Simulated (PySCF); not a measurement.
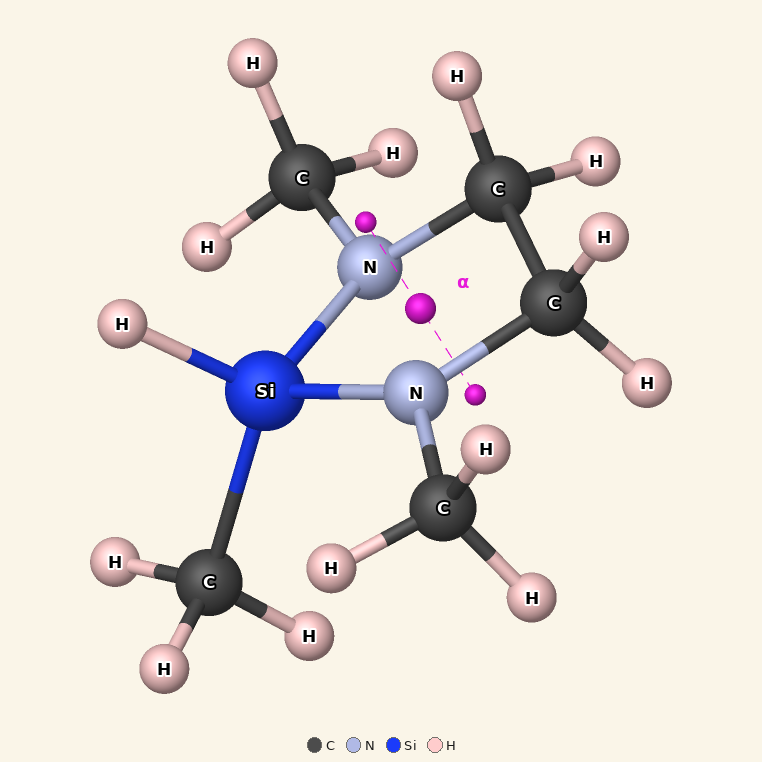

The small points mark where nucleus-independent chemical shifts (NICS) were computed: at the centre of each lettered ring and 1 Å above and below it. Computed geometry: GFN2-xTB optimisation. No frequency run is at hand to confirm it as a minimum. Level of theory: GIAO PBE0/pcSseg-1 NMR shielding, non-relativistic, gas phase (PySCF 2.14.0).

Give NICS(0), NICS(1) and the out-of-plane component NICS(1)zz for each ring (means of the two sides).

```tsv
ring	members	NICS(0)	NICS(1)	NICS(1)zz
α	C2N2Si	−7.6	−2.9	−1.5
```

Values in ppm.

### What do the values say about the ring currents?

Ring α: weak, as in a non-aromatic ring. NICS is one index among several.

The geometry is semi-empirical. Around Si such bond lengths and angles can be off by a tenth of an ångström or more and by several degrees, and values that hang on the shape move with them.

Time and hardware: the PBE0/pcSseg-1 NMR shielding run behind this (22 atoms in its input) took 75 s on one thread of Arm Neoverse N1, with a peak memory of 0.88 GiB. The host was shared, so the time is rough.
